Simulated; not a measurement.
# Tl2SiF6: a trial structure relaxed

Where does Tl2SiF6 go from the start given, K2TeCl6 type (I4/mmm, No. 139)?

Computed with an electronic-structure code (DFT PBE, scalar-relativistic, plane waves, PAW, unless a step's input says otherwise).

## 1. The starting structure

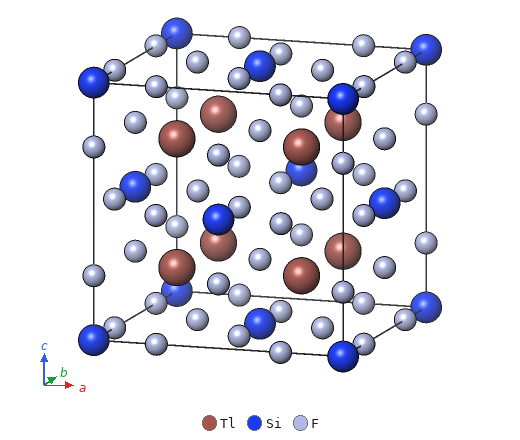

Start, viewed slightly off an axis; thallium brown, silicon blue, fluorine light blue. Atoms on the faces are drawn again on the opposite ones. The cell drawn here is the conventional one.

Coordinates:

```
CELL_PARAMETERS angstrom
-2.97761 2.97761 4.21101
2.97761 -2.97761 4.21101
2.97761 2.97761 -4.21101
ATOMIC_POSITIONS crystal
Tl 0.25000 0.75000 0.50000
Tl 0.75000 0.25000 0.50000
Si 0.00000 0.00000 0.00000
F 0.25000 0.25000 0.00000
F 0.75000 0.75000 0.00000
F 0.25100 0.25100 0.50200
F 0.25100 0.74900 0.00000
F 0.74900 0.74900 0.49800
F 0.74900 0.25100 0.00000
```

## 2. A first look at the start

Contents of input.yaml:

```yaml
crystal:
  lattice:
    - [-2.9776059991, 2.9776059991, 4.2110076472]
    - [2.9776059991, -2.9776059991, 4.2110076472]
    - [2.9776059991, 2.9776059991, -4.2110076472]
  atoms:
    - { symbol: Tl, position: [0.25, 0.75, 0.5] }
    - { symbol: Tl, position: [0.75, 0.25, 0.5] }
    - { symbol: Si, position: [0.0, 0.0, 0.0] }
    - { symbol: F, position: [0.25, 0.25, 0.0] }
    - { symbol: F, position: [0.75, 0.75, 0.0] }
    - { symbol: F, position: [0.251, 0.251, 0.502] }
    - { symbol: F, position: [0.251, 0.749, 0.0] }
    - { symbol: F, position: [0.749, 0.749, 0.498] }
    - { symbol: F, position: [0.749, 0.251, 0.0] }
basis:
  ecutwfc: 420
kpoints:
  mp_grid: { grid: [4, 4, 4] }
hamiltonian:
  xc: pbe
scf:
  occupations: { method: gaussian, width: 0.1 }
  lower_state_search: "off"
output:
  forces: true
  stress: true
  eigenvalues: true
```

On the command line:

```console
dft run input.yaml --threads 1 --pin off --max-ram 2560MiB --backend cpu --events-out ev --progress --plain --runs-dir out
```

The program printed:

```text
[... 37 lines left out ...]
SCF 1 converged in 8 iterations: F = -28375.097713 eV  dr2 = 2.82e-8
SCF converged after 8 iterations
Free energy (F): -28375.097713 eV
Harris-Foulkes:  -28375.097713 eV  (|F-HF|=4.27e-8)
Internal energy: -28375.097713 eV  (E = F + TS)
E sigma→0 (E₀):  -28375.097713 eV
Fermi energy:    3.873067 eV
--- Per-component energies (eV) ---
  E_band       = -297.748075
  E_kinetic    = 1921.151632
  E_local      = -5338.309291  (includes V_loc(G=0)·N_el)
  E_nonlocal   = 1093.907224
  E_hartree    = 1945.783710
  E_xc         = -990.685895
  E_vxc        = -937.386118  (∫ρ·V_xc dr)
  E_paw        = -22032.605876  (= ΣΔE_a)
  E_vpaw       = -928.691312  (= ΣTr[D̂ρ^β])
  E_aug_tail   = 0.012077  (compensation charges beyond the density's cutoff)
  E_ewald      = -4974.351294
  E_smearing   = -0.000000  (= −TS)
  E_closure    = 0.000000  (closes the sum)
  Σ components = -28375.097713   (vs F -28375.097713, Δ=0.00e0)
--- Forces (eV/Å), atoms counted from 1 ---
  atom   1  Tl     0.00000000     0.00000000     0.00000000
  atom   2  Tl    -0.00000000     0.00000000     0.00000000
  atom   3  Si    -0.00000000     0.00000000     0.00000000
  atom   4  F      0.00000000    -0.00000000    -3.81363261
  atom   5  F     -0.00000000     0.00000000     3.81363261
  atom   6  F     -2.68794898    -2.68794898     0.00000000
  atom   7  F      2.68794898    -2.68794898     0.00000000
  atom   8  F      2.68794898     2.68794898     0.00000000
  atom   9  F     -2.68794898     2.68794898     0.00000000
  max |Σ_I F_I| component: 8.89e-16 eV/Å
--- Stress (GPa, compression-positive) ---
      -12.212123      -0.000000       0.000000
       -0.000000     -12.212123       0.000000
       -0.000000      -0.000000     -12.267553
  P = ⅓ Tr σ = -12.2306 GPa (-122.306 kbar)
--- Band table (eV; the first three rows and the last of 13) ---
  k-point 0: bands = ["-18.3301", "-17.9475", "-17.9087", "-17.9087", "-17.7697", "-17.7455", "-4.9964", "-4.9957", "-4.9366", "-4.9359", "-4.9359", "-4.9210", "-4.9202", "-4.9202", "-4.8784", "-4.8777", "-3.9120", "-1.0885", "-1.0644", "-1.0644", "-0.2745", "-0.2745", "-0.2582", "0.6319", "0.6619", "0.6732", "1.0741", "1.0741", "1.0954", "1.0978", "1.1075", "1.1075", "1.5381", "1.5381", "1.5539", "1.8285", "4.5441", "9.2593", "9.2593", "9.3094", "10.2829", "10.2829", "10.2845", "12.1959"]
  k-point 1: bands = ["-18.2694", "-17.9490", "-17.9158", "-17.9102", "-17.8095", "-17.7588", "-5.0214", "-4.9636", "-4.9632", "-4.9610", "-4.9606", "-4.9592", "-4.9559", "-4.9425", "-4.9183", "-4.8832", "-3.7506", "-1.1368", "-0.9557", "-0.9296", "-0.7231", "-0.0693", "0.0264", "0.0421", "0.3425", "0.6381", "0.9533", "0.9576", "1.0768", "1.1380", "1.1570", "1.3524", "1.3697", "1.5517", "2.2465", "2.5839", "4.7644", "8.7919", "8.8189", "9.3653", "10.0757", "10.5683", "10.5905", "10.6824"]
  k-point 2: bands = ["-18.1874", "-17.9506", "-17.9223", "-17.9118", "-17.8863", "-17.7572", "-5.0468", "-5.0068", "-5.0028", "-5.0017", "-4.9873", "-4.9862", "-4.9781", "-4.9167", "-4.9154", "-4.8885", "-3.5857", "-1.1660", "-1.0170", "-0.8045", "-0.7747", "-0.3085", "-0.0925", "0.5867", "0.5890", "0.6344", "0.6774", "0.6918", "1.0161", "1.0348", "1.0737", "1.2015", "1.2220", "1.5646", "3.1519", "3.1903", "4.8976", "8.3925", "8.4278", "8.4458", "9.8315", "10.8771", "10.9132", "11.2776"]
  k-point 12: bands = ["-18.1785", "-17.9610", "-17.9127", "-17.9118", "-17.9118", "-17.7396", "-5.0472", "-5.0060", "-5.0017", "-5.0017", "-4.9863", "-4.9863", "-4.9782", "-4.9175", "-4.9150", "-4.8890", "-3.5860", "-1.1621", "-1.0063", "-0.7739", "-0.7739", "-0.3483", "-0.1110", "0.5636", "0.5636", "0.6556", "0.6595", "0.6595", "1.0344", "1.0344", "1.0890", "1.2284", "1.2284", "1.5805", "3.1606", "3.1972", "4.8946", "8.3943", "8.4279", "8.4279", "9.8914", "10.8666", "10.8666", "11.2796"]
```

It took 5.8 s on 1 thread of Arm Neoverse V1, shared host; peak memory 0.39 GiB.

The probe gives pressure -12.2 GPa, largest force 3.81 eV/Å, gap on this mesh 1.35 eV. Stress or forces are large, so a loose relaxation on a coarse mesh comes first.

[end of part 1 of 4]
